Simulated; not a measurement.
**AlSiN$_{2}$H$_{7}$O: molecular dynamics (part 1 of 2)**

AlSiN$_{2}$H$_{7}$O, computed with UKS PBE0-D4/6-31G.

It belongs to a series of runs on one base structure; here: dynamics from the last frame of an earlier run.

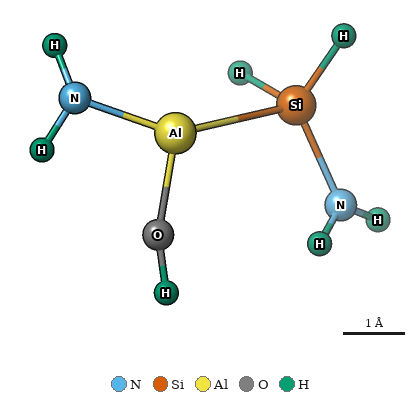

*The starting structure (ball-and-stick view, seen at a tilt). Sticks mark near contacts.*

Bond lengths as drawn: Al–N 1.78 Å, Al–O 1.71 Å, Al–Si 2.63 Å, H–N 0.98 to 1.02 Å, H–O 0.97 Å, H–Si 1.44 to 1.56 Å and N–Si 1.83 Å.

### Input
```yaml
crystal:
  periodic: [false, false, false]
  atoms:
    - { symbol: "N", position_ang: [-1.981731, 0.868363, 1.27663] }
    - { symbol: Si, position_ang: [-0.802112, -0.533783, 1.352464] }
    - { symbol: Al, position_ang: [0.982173, 0.006864, -0.496473] }
    - { symbol: "N", position_ang: [1.88406, -0.907877, -1.721629] }
    - { symbol: O, position_ang: [0.314129, 1.230596, -1.480497] }
    - { symbol: H, position_ang: [-2.901602, 0.886559, 1.658019] }
    - { symbol: H, position_ang: [-1.593091, 1.595632, 0.743953] }
    - { symbol: H, position_ang: [-0.240501, -1.008, 2.588721] }
    - { symbol: H, position_ang: [-1.278571, -1.846664, 0.652042] }
    - { symbol: H, position_ang: [1.62445, -0.43345, -2.585663] }
    - { symbol: H, position_ang: [2.073028, -1.874696, -1.67414] }
    - { symbol: H, position_ang: [-0.140686, 2.03537, -1.775541] }
magnetization:
  spin_polarized: true
basis:
  gaussian: { orbitals: "6-31G" }
hamiltonian:
  xc: pbe0
  dispersion: d4
md:
  timestep: 0.5
  n_steps: 85
  ensemble: nvt_nose_hoover
  temperature: 700.0
  initial_velocities: maxwell_boltzmann
  seed: 868848
  nose_hoover: { tau: 100.0, chain_length: 5 }
```

Run on 1 thread of Arm Neoverse V2, 24 GiB of memory available, shared host.

Launched with:
```bash
dft run input.yaml --threads 1 --pin off --max-ram 2048MiB --backend cpu --events-out ev --progress --plain --runs-dir out
```

### What the program printed
```
Engine: dft, aarch64-unknown-linux-gnu
Functional definition: PBE0
  parameter a = 0.25
  parameter kappa = 0.804
  parameter beta = 0.06672455060314922
  exchange = (1 - a)*pbe_x(kappa = kappa, mu = beta*pi^2/3) + a*exact_x
  correlation = pbe_c(beta = beta)
914 factors; integrals over basis functions are off by at most 1.7e-4 eV
mean field evaluation 1: about -19586.5496 eV, gradient 6.2e1 eV
mean field evaluation 2: about -19552.4316 eV, gradient 1.0e2 eV
mean field evaluation 4: about -19601.3029 eV, gradient 6.1e0 eV
mean field evaluation 8: about -19601.4928 eV, gradient 1.1e-1 eV
mean field -19601.49283018 eV, -720.3415751399 hartree, gradient 5.3e-5 eV, S^2 0.000000; 0 other end points of the search recorded, 0 dependent functions left out
the calculation of the forces begins
reference -19601.49286578 eV, -720.3415764483 hartree; 28, 28 occupied and 39, 39 virtual orbitals, 914 factors
md step     0: t =     0.00 fs  T =   700.0 K  F+E_penalty+E_count = -19601.69514434 eV  E_kin = 0.904820 eV  conserved = -19600.79032435 eV  (29 SCF iters)
these checks for a lower state are left out or cut short: starts, cluster_reference, orbital_swaps, neighbouring_geometries, increment
914 factors; integrals over basis functions are off by at most 1.8e-4 eV
mean field evaluation 16: about -19601.4549 eV, gradient 1.1e0 eV
mean field -19601.50544005 eV, -720.3420385443 hartree, gradient 2.3e-5 eV, S^2 0.000000; 0 other end points of the search recorded, 0 dependent functions left out
the calculation of the forces begins
reference -19601.50547563 eV, -720.3420398518 hartree; 28, 28 occupied and 39, 39 virtual orbitals, 914 factors
md step     1: t =     0.50 fs  T =   709.5 K  F+E_penalty+E_count = -19601.70806335 eV  E_kin = 0.917061 eV  conserved = -19600.79100263 eV  (31 SCF iters, 3 dispersion substeps)
[... from here on the SCF iterations and repeated set-up lines of each step are left out, up to the last step ...]
md step     2: t =     1.00 fs  T =   708.8 K  F+E_penalty+E_count = -19601.70717752 eV  E_kin = 0.916135 eV  conserved = -19600.79104187 eV  (31 SCF iters, 3 dispersion substeps)
md step     3: t =     1.50 fs  T =   697.8 K  F+E_penalty+E_count = -19601.69221024 eV  E_kin = 0.901930 eV  conserved = -19600.79027824 eV  (31 SCF iters, 3 dispersion substeps)
md step     4: t =     2.00 fs  T =   684.9 K  F+E_penalty+E_count = -19601.67460601 eV  E_kin = 0.885313 eV  conserved = -19600.78929004 eV  (32 SCF iters, 3 dispersion substeps)
md step     5: t =     2.50 fs  T =   680.7 K  F+E_penalty+E_count = -19601.66886191 eV  E_kin = 0.879867 eV  conserved = -19600.78899209 eV  (32 SCF iters, 3 dispersion substeps)
md step     6: t =     3.00 fs  T =   688.4 K  F+E_penalty+E_count = -19601.67947061 eV  E_kin = 0.889815 eV  conserved = -19600.78965385 eV  (32 SCF iters, 3 dispersion substeps)
md step     7: t =     3.50 fs  T =   701.2 K  F+E_penalty+E_count = -19601.69699139 eV  E_kin = 0.906352 eV  conserved = -19600.79064003 eV  (33 SCF iters, 3 dispersion substeps)
md step     8: t =     4.00 fs  T =   708.4 K  F+E_penalty+E_count = -19601.70683475 eV  E_kin = 0.915629 eV  conserved = -19600.79120730 eV  (32 SCF iters, 3 dispersion substeps)
md step     9: t =     4.50 fs  T =   703.2 K  F+E_penalty+E_count = -19601.70010292 eV  E_kin = 0.908949 eV  conserved = -19600.79115686 eV  (32 SCF iters, 3 dispersion substeps)
md step    10: t =     5.00 fs  T =   685.7 K  F+E_penalty+E_count = -19601.67705034 eV  E_kin = 0.886328 eV  conserved = -19600.79072668 eV  (34 SCF iters, 3 dispersion substeps)
md step    11: t =     5.50 fs  T =   660.5 K  F+E_penalty+E_count = -19601.64398416 eV  E_kin = 0.853776 eV  conserved = -19600.79021543 eV  (34 SCF iters, 3 dispersion substeps)
md step    12: t =     6.00 fs  T =   633.7 K  F+E_penalty+E_count = -19601.60883860 eV  E_kin = 0.819065 eV  conserved = -19600.78978512 eV  (35 SCF iters, 3 dispersion substeps)
md step    13: t =     6.50 fs  T =   610.4 K  F+E_penalty+E_count = -19601.57850317 eV  E_kin = 0.789046 eV  conserved = -19600.78947640 eV  (34 SCF iters, 3 dispersion substeps)
md step    14: t =     7.00 fs  T =   594.7 K  F+E_penalty+E_count = -19601.55798010 eV  E_kin = 0.768726 eV  conserved = -19600.78928612 eV  (34 SCF iters, 3 dispersion substeps)
md step    15: t =     7.50 fs  T =   588.8 K  F+E_penalty+E_count = -19601.55025237 eV  E_kin = 0.761064 eV  conserved = -19600.78923853 eV  (35 SCF iters, 3 dispersion substeps)
md step    16: t =     8.00 fs  T =   593.0 K  F+E_penalty+E_count = -19601.55587382 eV  E_kin = 0.766559 eV  conserved = -19600.78938892 eV  (34 SCF iters, 3 dispersion substeps)
md step    17: t =     8.50 fs  T =   605.4 K  F+E_penalty+E_count = -19601.57223557 eV  E_kin = 0.782592 eV  conserved = -19600.78974854 eV  (31 SCF iters, 3 dispersion substeps)
md step    18: t =     9.00 fs  T =   621.7 K  F+E_penalty+E_count = -19601.59362763 eV  E_kin = 0.803597 eV  conserved = -19600.79017167 eV  (33 SCF iters, 3 dispersion substeps)
md step    19: t =     9.50 fs  T =   637.1 K  F+E_penalty+E_count = -19601.61362354 eV  E_kin = 0.823452 eV  conserved = -19600.79035514 eV  (34 SCF iters, 3 dispersion substeps)
md step    20: t =    10.00 fs  T =   649.6 K  F+E_penalty+E_count = -19601.62956016 eV  E_kin = 0.839709 eV  conserved = -19600.79008098 eV  (32 SCF iters, 3 dispersion substeps)
md step    21: t =    10.50 fs  T =   662.4 K  F+E_penalty+E_count = -19601.64548836 eV  E_kin = 0.856228 eV  conserved = -19600.78954122 eV  (32 SCF iters, 3 dispersion substeps)
md step    22: t =    11.00 fs  T =   681.0 K  F+E_penalty+E_count = -19601.66918380 eV  E_kin = 0.880236 eV  conserved = -19600.78928229 eV  (33 SCF iters, 3 dispersion substeps)
md step    23: t =    11.50 fs  T =   708.0 K  F+E_penalty+E_count = -19601.70435519 eV  E_kin = 0.915106 eV  conserved = -19600.78964110 eV  (34 SCF iters, 3 dispersion substeps)
md step    24: t =    12.00 fs  T =   739.5 K  F+E_penalty+E_count = -19601.74584440 eV  E_kin = 0.955929 eV  conserved = -19600.79036619 eV  (33 SCF iters, 3 dispersion substeps)
md step    25: t =    12.50 fs  T =   767.9 K  F+E_penalty+E_count = -19601.78300672 eV  E_kin = 0.992580 eV  conserved = -19600.79093642 eV  (33 SCF iters, 3 dispersion substeps)
md step    26: t =    13.00 fs  T =   786.5 K  F+E_penalty+E_count = -19601.80711483 eV  E_kin = 1.016607 eV  conserved = -19600.79107354 eV  (33 SCF iters, 3 dispersion substeps)
md step    27: t =    13.50 fs  T =   793.3 K  F+E_penalty+E_count = -19601.81563137 eV  E_kin = 1.025397 eV  conserved = -19600.79085076 eV  (33 SCF iters, 3 dispersion substeps)
md step    28: t =    14.00 fs  T =   790.4 K  F+E_penalty+E_count = -19601.81143061 eV  E_kin = 1.021607 eV  conserved = -19600.79048437 eV  (33 SCF iters, 3 dispersion substeps)
md step    29: t =    14.50 fs  T =   781.6 K  F+E_penalty+E_count = -19601.79969251 eV  E_kin = 1.010247 eV  conserved = -19600.79014356 eV  (35 SCF iters, 3 dispersion substeps)
md step    30: t =    15.00 fs  T =   770.7 K  F+E_penalty+E_count = -19601.78530903 eV  E_kin = 0.996146 eV  conserved = -19600.78989280 eV  (34 SCF iters, 3 dispersion substeps)
md step    31: t =    15.50 fs  T =   760.4 K  F+E_penalty+E_count = -19601.77182227 eV  E_kin = 0.982859 eV  conserved = -19600.78971825 eV  (33 SCF iters, 3 dispersion substeps)
md step    32: t =    16.00 fs  T =   752.6 K  F+E_penalty+E_count = -19601.76159359 eV  E_kin = 0.972790 eV  conserved = -19600.78957979 eV  (34 SCF iters, 3 dispersion substeps)
md step    33: t =    16.50 fs  T =   748.7 K  F+E_penalty+E_count = -19601.75640775 eV  E_kin = 0.967732 eV  conserved = -19600.78946946 eV  (33 SCF iters, 3 dispersion substeps)
md step    34: t =    17.00 fs  T =   749.7 K  F+E_penalty+E_count = -19601.75763663 eV  E_kin = 0.969002 eV  conserved = -19600.78944188 eV  (33 SCF iters, 3 dispersion substeps)
md step    35: t =    17.50 fs  T =   755.6 K  F+E_penalty+E_count = -19601.76550668 eV  E_kin = 0.976745 eV  conserved = -19600.78957916 eV  (32 SCF iters, 3 dispersion substeps)
md step    36: t =    18.00 fs  T =   765.2 K  F+E_penalty+E_count = -19601.77808898 eV  E_kin = 0.989053 eV  conserved = -19600.78986093 eV  (32 SCF iters, 3 dispersion substeps)
md step    37: t =    18.50 fs  T =   775.6 K  F+E_penalty+E_count = -19601.79178878 eV  E_kin = 1.002532 eV  conserved = -19600.79008327 eV  (33 SCF iters, 3 dispersion substeps)
md step    38: t =    19.00 fs  T =   785.3 K  F+E_penalty+E_count = -19601.80429703 eV  E_kin = 1.015110 eV  conserved = -19600.79001028 eV  (34 SCF iters, 3 dispersion substeps)
md step    39: t =    19.50 fs  T =   795.9 K  F+E_penalty+E_count = -19601.81766531 eV  E_kin = 1.028782 eV  conserved = -19600.78969712 eV  (34 SCF iters, 3 dispersion substeps)
md step    40: t =    20.00 fs  T =   811.1 K  F+E_penalty+E_count = -19601.83712387 eV  E_kin = 1.048377 eV  conserved = -19600.78954328 eV  (34 SCF iters, 3 dispersion substeps)
md step    41: t =    20.50 fs  T =   832.6 K  F+E_penalty+E_count = -19601.86527444 eV  E_kin = 1.076196 eV  conserved = -19600.78984959 eV  (34 SCF iters, 3 dispersion substeps)
md step    42: t =    21.00 fs  T =   857.3 K  F+E_penalty+E_count = -19601.89784615 eV  E_kin = 1.108143 eV  conserved = -19600.79043663 eV  (34 SCF iters, 3 dispersion substeps)
md step    43: t =    21.50 fs  T =   878.9 K  F+E_penalty+E_count = -19601.92622000 eV  E_kin = 1.136037 eV  conserved = -19600.79086620 eV  (34 SCF iters, 3 dispersion substeps)
md step    44: t =    22.00 fs  T =   892.4 K  F+E_penalty+E_count = -19601.94377369 eV  E_kin = 1.153486 eV  conserved = -19600.79090445 eV  (34 SCF iters, 3 dispersion substeps)
md step    45: t =    22.50 fs  T =   897.0 K  F+E_penalty+E_count = -19601.94952614 eV  E_kin = 1.159409 eV  conserved = -19600.79065179 eV  (32 SCF iters, 3 dispersion substeps)
md step    46: t =    23.00 fs  T =   895.1 K  F+E_penalty+E_count = -19601.94694007 eV  E_kin = 1.157027 eV  conserved = -19600.79034827 eV  (34 SCF iters, 3 dispersion substeps)
md step    47: t =    23.50 fs  T =   890.1 K  F+E_penalty+E_count = -19601.94045340 eV  E_kin = 1.150606 eV  conserved = -19600.79016683 eV  (34 SCF iters, 3 dispersion substeps)
md step    48: t =    24.00 fs  T =   884.1 K  F+E_penalty+E_count = -19601.93280280 eV  E_kin = 1.142851 eV  conserved = -19600.79014128 eV  (34 SCF iters, 3 dispersion substeps)
md step    49: t =    24.50 fs  T =   877.5 K  F+E_penalty+E_count = -19601.92439500 eV  E_kin = 1.134245 eV  conserved = -19600.79019551 eV  (33 SCF iters, 3 dispersion substeps)
md step    50: t =    25.00 fs  T =   869.6 K  F+E_penalty+E_count = -19601.91439738 eV  E_kin = 1.124072 eV  conserved = -19600.79021316 eV  (34 SCF iters, 3 dispersion substeps)
md step    51: t =    25.50 fs  T =   860.3 K  F+E_penalty+E_count = -19601.90246206 eV  E_kin = 1.112056 eV  conserved = -19600.79012475 eV  (33 SCF iters, 3 dispersion substeps)
md step    52: t =    26.00 fs  T =   850.5 K  F+E_penalty+E_count = -19601.88979813 eV  E_kin = 1.099375 eV  conserved = -19600.78996084 eV  (33 SCF iters, 3 dispersion substeps)
md step    53: t =    26.50 fs  T =   842.0 K  F+E_penalty+E_count = -19601.87878566 eV  E_kin = 1.088305 eV  conserved = -19600.78982788 eV  (32 SCF iters, 3 dispersion substeps)
md step    54: t =    27.00 fs  T =   836.2 K  F+E_penalty+E_count = -19601.87154266 eV  E_kin = 1.080907 eV  conserved = -19600.78978170 eV  (33 SCF iters, 3 dispersion substeps)
md step    55: t =    27.50 fs  T =   834.3 K  F+E_penalty+E_count = -19601.86921980 eV  E_kin = 1.078434 eV  conserved = -19600.78972198 eV  (34 SCF iters, 3 dispersion substeps)
md step    56: t =    28.00 fs  T =   837.5 K  F+E_penalty+E_count = -19601.87334149 eV  E_kin = 1.082542 eV  conserved = -19600.78951358 eV  (30 SCF iters, 3 dispersion substeps)
md step    57: t =    28.50 fs  T =   848.3 K  F+E_penalty+E_count = -19601.88732858 eV  E_kin = 1.096513 eV  conserved = -19600.78929589 eV  (33 SCF iters, 3 dispersion substeps)
md step    58: t =    29.00 fs  T =   868.7 K  F+E_penalty+E_count = -19601.91416100 eV  E_kin = 1.122903 eV  conserved = -19600.78948795 eV  (33 SCF iters, 3 dispersion substeps)
md step    59: t =    29.50 fs  T =   896.1 K  F+E_penalty+E_count = -19601.95056496 eV  E_kin = 1.158270 eV  conserved = -19600.79025240 eV  (32 SCF iters, 3 dispersion substeps)
md step    60: t =    30.00 fs  T =   921.8 K  F+E_penalty+E_count = -19601.98506179 eV  E_kin = 1.191583 eV  conserved = -19600.79113942 eV  (32 SCF iters, 3 dispersion substeps)
md step    61: t =    30.50 fs  T =   936.3 K  F+E_penalty+E_count = -19602.00449316 eV  E_kin = 1.210312 eV  conserved = -19600.79151834 eV  (33 SCF iters, 3 dispersion substeps)
md step    62: t =    31.00 fs  T =   935.3 K  F+E_penalty+E_count = -19602.00313189 eV  E_kin = 1.208936 eV  conserved = -19600.79118744 eV  (32 SCF iters, 3 dispersion substeps)
md step    63: t =    31.50 fs  T =   922.2 K  F+E_penalty+E_count = -19601.98585549 eV  E_kin = 1.192052 eV  conserved = -19600.79043071 eV  (31 SCF iters, 3 dispersion substeps)
md step    64: t =    32.00 fs  T =   905.7 K  F+E_penalty+E_count = -19601.96416151 eV  E_kin = 1.170725 eV  conserved = -19600.78968636 eV  (32 SCF iters, 3 dispersion substeps)
md step    65: t =    32.50 fs  T =   894.4 K  F+E_penalty+E_count = -19601.94955495 eV  E_kin = 1.156142 eV  conserved = -19600.78927312 eV  (31 SCF iters, 3 dispersion substeps)
md step    66: t =    33.00 fs  T =   893.3 K  F+E_penalty+E_count = -19601.94848647 eV  E_kin = 1.154632 eV  conserved = -19600.78931033 eV  (31 SCF iters, 3 dispersion substeps)
md step    67: t =    33.50 fs  T =   901.8 K  F+E_penalty+E_count = -19601.96033379 eV  E_kin = 1.165623 eV  conserved = -19600.78974430 eV  (32 SCF iters, 3 dispersion substeps)
md step    68: t =    34.00 fs  T =   914.7 K  F+E_penalty+E_count = -19601.97815593 eV  E_kin = 1.182339 eV  conserved = -19600.79040580 eV  (32 SCF iters, 3 dispersion substeps)
md step    69: t =    34.50 fs  T =   924.1 K  F+E_penalty+E_count = -19601.99140689 eV  E_kin = 1.194471 eV  conserved = -19600.79105462 eV  (31 SCF iters, 3 dispersion substeps)
md step    70: t =    35.00 fs  T =   922.2 K  F+E_penalty+E_count = -19601.98986178 eV  E_kin = 1.192075 eV  conserved = -19600.79141429 eV  (32 SCF iters, 3 dispersion substeps)
md step    71: t =    35.50 fs  T =   905.2 K  F+E_penalty+E_count = -19601.96810384 eV  E_kin = 1.170007 eV  conserved = -19600.79121892 eV  (32 SCF iters, 3 dispersion substeps)
md step    72: t =    36.00 fs  T =   875.7 K  F+E_penalty+E_count = -19601.92966836 eV  E_kin = 1.131951 eV  conserved = -19600.79032860 eV  (32 SCF iters, 3 dispersion substeps)
md step    73: t =    36.50 fs  T =   844.8 K  F+E_penalty+E_count = -19601.88881414 eV  E_kin = 1.091938 eV  conserved = -19600.78897921 eV  (31 SCF iters, 3 dispersion substeps)
md step    74: t =    37.00 fs  T =   827.7 K  F+E_penalty+E_count = -19601.86628202 eV  E_kin = 1.069929 eV  conserved = -19600.78795009 eV  (32 SCF iters, 3 dispersion substeps)
md step    75: t =    37.50 fs  T =   835.8 K  F+E_penalty+E_count = -19601.87735799 eV  E_kin = 1.080335 eV  conserved = -19600.78810597 eV  (29 SCF iters, 3 dispersion substeps)
md step    76: t =    38.00 fs  T =   866.9 K  F+E_penalty+E_count = -19601.91951180 eV  E_kin = 1.120615 eV  conserved = -19600.78944103 eV  (31 SCF iters, 3 dispersion substeps)
md step    77: t =    38.50 fs  T =   906.5 K  F+E_penalty+E_count = -19601.97275115 eV  E_kin = 1.171781 eV  conserved = -19600.79093908 eV  (31 SCF iters, 3 dispersion substeps)
md step    78: t =    39.00 fs  T =   937.7 K  F+E_penalty+E_count = -19602.01432184 eV  E_kin = 1.212067 eV  conserved = -19600.79160557 eV  (32 SCF iters, 3 dispersion substeps)
md step    79: t =    39.50 fs  T =   952.3 K  F+E_penalty+E_count = -19602.03355096 eV  E_kin = 1.230986 eV  conserved = -19600.79126143 eV  (31 SCF iters, 3 dispersion substeps)
md step    80: t =    40.00 fs  T =   953.8 K  F+E_penalty+E_count = -19602.03519361 eV  E_kin = 1.232843 eV  conserved = -19600.79036274 eV  (32 SCF iters, 3 dispersion substeps)
md step    81: t =    40.50 fs  T =   952.2 K  F+E_penalty+E_count = -19602.03302245 eV  E_kin = 1.230855 eV  conserved = -19600.78947229 eV  (32 SCF iters, 3 dispersion substeps)
md step    82: t =    41.00 fs  T =   958.3 K  F+E_penalty+E_count = -19602.04114828 eV  E_kin = 1.238749 eV  conserved = -19600.78897192 eV  (31 SCF iters, 3 dispersion substeps)
md step    83: t =    41.50 fs  T =   978.3 K  F+E_penalty+E_count = -19602.06774021 eV  E_kin = 1.264511 eV  conserved = -19600.78903326 eV  (31 SCF iters, 3 dispersion substeps)
md step    84: t =    42.00 fs  T =  1011.4 K  F+E_penalty+E_count = -19602.11204206 eV  E_kin = 1.307365 eV  conserved = -19600.78966545 eV  (32 SCF iters, 3 dispersion substeps)
these checks for a lower state are left out or cut short: starts, cluster_reference, orbital_swaps, neighbouring_geometries, increment
914 factors; integrals over basis functions are off by at most 1.7e-4 eV
mean field -19601.95489518 eV, -720.3585557156 hartree, gradient 2.6e-5 eV, S^2 0.000000; 0 other end points of the search recorded, 0 dependent functions left out
the calculation of the forces begins
reference -19601.95493150 eV, -720.3585570504 hartree; 28, 28 occupied and 39, 39 virtual orbitals, 914 factors
914 factors; integrals over basis functions are off by at most 1.7e-4 eV
mean field -19601.95489518 eV, -720.3585557156 hartree, gradient 2.6e-5 eV, S^2 0.000000; 1 other end points of the search recorded, 0 dependent functions left out
the calculation of the forces begins
reference -19601.95493150 eV, -720.3585570504 hartree; 28, 28 occupied and 39, 39 virtual orbitals, 914 factors
md step    85: t =    42.50 fs  T =  1050.3 K  F+E_penalty+E_count = -19602.16417610 eV  E_kin = 1.357555 eV  conserved = -19600.79073139 eV  (30 SCF iters, 3 dispersion substeps)
```

The PBE0-D4/6-31G dynamics run behind this (12 atoms in its input) took 9.6 min of wall time on one thread of Arm Neoverse V2. The machine was shared, and the program was a development build.
